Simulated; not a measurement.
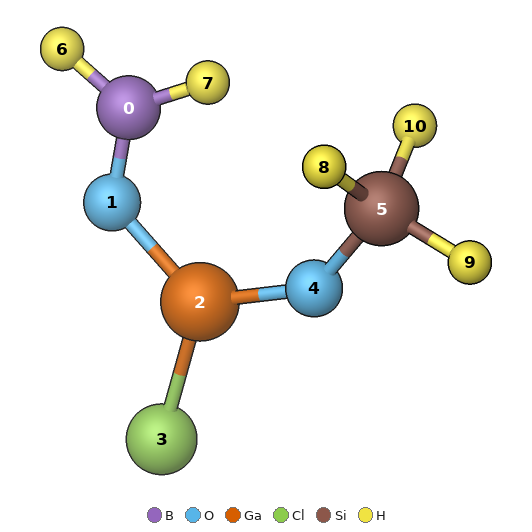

The picture shows the input geometry. Atoms are numbered from 0, in the order of the input.

Input file:

```yaml
crystal:
  periodic: [false, false, false]
  atoms:
    - {symbol: B, position_ang: [-0.321308, -1.921374, 0.943431]}
    - {symbol: O, position_ang: [0.422398, -2.036411, -0.173587]}
    - {symbol: Ga, position_ang: [0.802626, -0.702960, -1.301464]}
    - {symbol: Cl, position_ang: [1.799865, -1.191709, -3.088845]}
    - {symbol: O, position_ang: [0.390027, 0.964694, -0.959380]}
    - {symbol: Si, position_ang: [-0.295449, 1.932775, 0.172805]}
    - {symbol: H, position_ang: [-0.481521, -2.902662, 1.615521]}
    - {symbol: H, position_ang: [-0.813498, -0.864953, 1.258782]}
    - {symbol: H, position_ang: [0.352391, 1.737412, 1.497202]}
    - {symbol: H, position_ang: [-0.106974, 3.339424, -0.262414]}
    - {symbol: H, position_ang: [-1.748558, 1.645774, 0.297938]}
basis:
  gaussian: {orbitals: def2-SVP}
hamiltonian: {xc: {name: BLYP}, dispersion: d3bj}
md: {timestep: 0.5 fs, n_steps: 20, ensemble: nvt_langevin, temperature: 700, initial_velocities: maxwell_boltzmann, friction: 0.01, seed: 881}
```

It was started with:

```sh
dft run in.yaml --threads 2 --pin off --events-out ev --progress --plain --max-ram 32768MiB --backend cpu
```

Output (its end):

```
mean field -77617.56049320 eV, -2852.3927370528 hartree, gradient 1.5e-5 eV, S^2 0.000000; 1 other end points of the search recorded, 0 dependent functions left out
the calculation of the forces begins
reference -77617.56090432 eV, -2852.3927521615 hartree; 44, 44 occupied and 91, 91 virtual orbitals, 1476 factors
md step    20: t =    10.00 fs  T =   273.6 K  F+E_penalty+E_count = -77618.12328667 eV  E_kin = 0.389038 eV  (31 SCF iters, 3 dispersion substeps)
Total energy: -77618.12369779 eV, -2852.4134344400 hartree
Atom 0 at    -0.383077    -1.872456     0.926741 Å, force     0.752855     2.232413    -1.497289 eV/Å
Atom 1 at     0.483868    -2.035164    -0.177497 Å, force    -1.727614    -1.110832     2.804983 eV/Å
Atom 2 at     0.821067    -0.705127    -1.258561 Å, force     0.974038    -1.139162    -1.691406 eV/Å
Atom 3 at     1.774508    -1.214190    -3.090630 Å, force     0.245731    -0.115066    -0.351914 eV/Å
Atom 4 at     0.357971     0.901465    -1.019657 Å, force    -0.739994     2.523741     0.750370 eV/Å
Atom 5 at    -0.272063     1.943294     0.150114 Å, force     1.154737     0.637957    -0.204037 eV/Å
Atom 6 at    -0.460066    -2.765682     1.674975 Å, force    -0.292578    -0.861370     0.672576 eV/Å
Atom 7 at    -0.987676    -0.677541     1.162190 Å, force     0.845941    -1.895082    -0.438190 eV/Å
Atom 8 at     0.520750     2.071561     1.422065 Å, force     0.057925    -0.450763     0.031657 eV/Å
Atom 9 at    -0.029455     3.284436    -0.458959 Å, force    -0.478911     0.183720    -0.100530 eV/Å
Atom 10 at    -1.634165     1.573568     0.500525 Å, force    -0.792128    -0.005556     0.023779 eV/Å
Dipole moment:    -0.140549     0.115792     0.189261 e Å
```

Self-consistency was reached.

The run behind this (11 atoms in its input) took 57 s of wall time on 2 threads of AMD EPYC 7R13. The host was shared with other jobs. The program was a development build.
